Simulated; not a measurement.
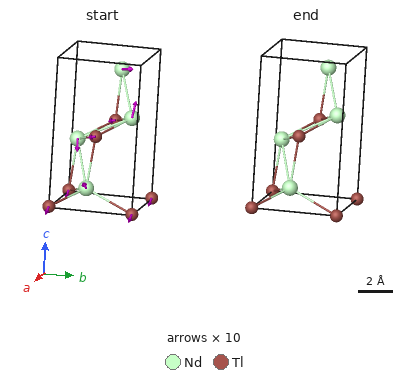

The structure of crystalline Nd2Tl (a generated structure, set up in P1) (coarse preliminary run) before (left) and after (right) a relaxation, at one scale. The purple arrows give the displacements (the part carried along by the change of the cell is left out), 10 times their true length.

A ball-and-stick model of the cell of the calculation, reduced to other axes, seen slightly off an axis. Lengths and directions refer to the drawn axes.

Method: DFT PBE, scalar-relativistic, plane waves, PAW; 4f electrons in the core of a trivalent norm-conserving potential.

Input file:
```yaml
crystal:
  lattice:
    - [-3.7880618951, 0.0062923393, -3.7303388747]
    - [-3.7411020552, -3.7364559319, -0.0406675006]
    - [-7.5060925431, 3.8010118652, 3.6540152883]
  atoms:
    - { symbol: Nd, position: [0.6348716019, 0.6232839434, 0.1214493492] }
    - { symbol: Nd, position: [0.132656839, 0.1265950927, 0.6159216262] }
    - { symbol: Nd, position: [0.8660150138, 0.8759570607, 0.3842042399] }
    - { symbol: Nd, position: [0.3624225055, 0.3723078972, 0.8704941237] }
    - { symbol: Tl, position: [0.5067390696, 0.5042353162, 0.5005081752] }
    - { symbol: Tl, position: [0.9972949702, 0.9976206899, 1.0074224858] }
basis:
  ecutwfc: 660
kpoints:
  mp_grid: { grid: [6, 6, 6] }
hamiltonian:
  xc: pbe
  pseudopotentials:
    kind: paw
    paw: { Nd: "pseudopotentials/pbe/nc/lanthanide_3plus/Nd.nc.paw" }
scf:
  occupations: { method: gaussian, width: 0.2 }
  lower_state_search: "off"
output:
  forces: true
  stress: true
  eigenvalues: true
relax:
  adjacent_minimum: "off"
  f_tol: 0.025
  max_steps: 60
  cell: { stress_tol: 0.25 }
```

Run as
```bash
dft run input.yaml --threads 1 --pin off --max-ram 2560MiB --backend cpu --events-out ev --progress --plain --runs-dir out
```

Q: What changed between the two?

A: The run was cut off at its time limit before the relaxation converged, so the last structure is only a point on the way. The atom that moves furthest relative to the cell is Nd2 (0.11 Å along [0 1 3]). Largest moves by element: Nd 0.11 Å, Tl 0.06 Å. Cell: a 5.256 → 5.348 Å (+1.7 %), b 5.288 → 5.403 Å (+2.2 %), c 9.097 → 9.220 Å (+1.4 %), α 90.7° → 90.5°, β 105.6° → 106.0°, γ 119.4° → 119.9°. Volume +4.7 %. Near-neighbour distances that change, for instance: Nd2–Nd3 3.574 → 3.798 Å, Nd1–Nd4 3.621 → 3.788 Å, Nd2–Tl5 3.153 → 3.309 Å, Nd3–Tl5 3.169 → 3.306 Å. The space group stays P1 (No. 1). Over 1 geometry step the energy falls by 16.3 meV per atom. The largest force component goes from 0.39 to 0.11 eV/Å. The pressure goes from 1.59 to −0.53 GPa.

Time and hardware: the PBE cell relaxation behind this (6 atoms in its input) was stopped at its time limit after 9.6 min of wall time on one thread of Arm Neoverse V1, with a peak memory of 1.4 GiB. The host was shared with other jobs. The program was a development build.
